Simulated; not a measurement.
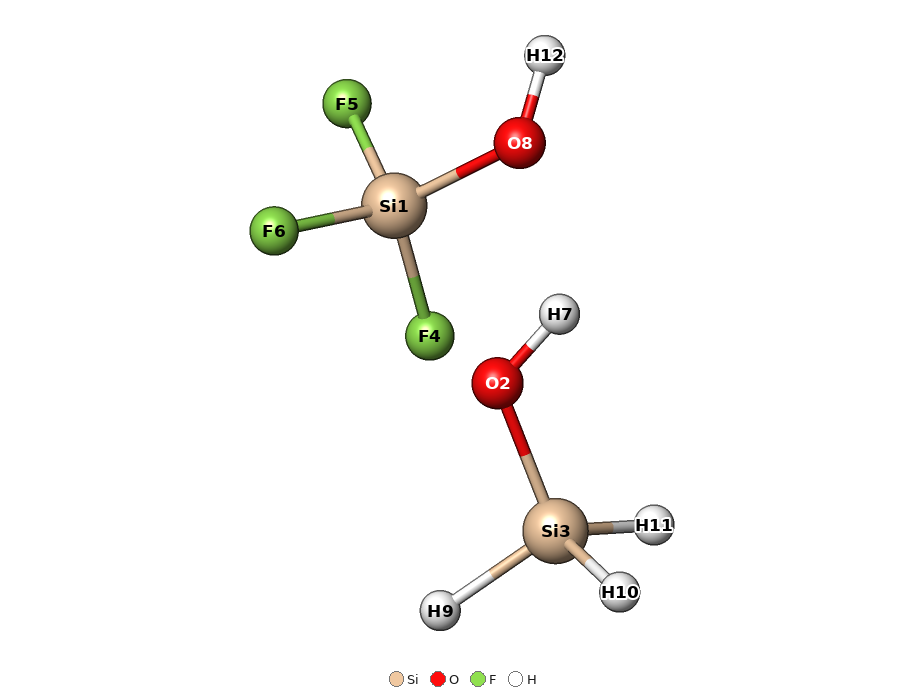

Harmonic vibrations computed with RKS PBE0-D4/def2-TZVP at a stationary point of the same level.

How many imaginary frequencies does it have?

A minimum: no imaginary frequency, and the lowest mode lies at 28 cm⁻¹.

How many vibrational modes are there, and where do they lie?

30 modes: 28, 40, 72, 86, 106, 124, 175, 260, 280, 320, 373, 381, 403, 693, 719, 782, 849, 861, 913, 945, 968, 971, 991, 1018, 1040, 2212, 2219, 2264, 3898, 3922 cm⁻¹.

Time and hardware: the PBE0-D4/def2-TZVP vibrational analysis behind this needed 70 s of wall time on one NVIDIA H100 GPU, with 4 threads of AMD EPYC 7R13. Shared host and GPU; development build.
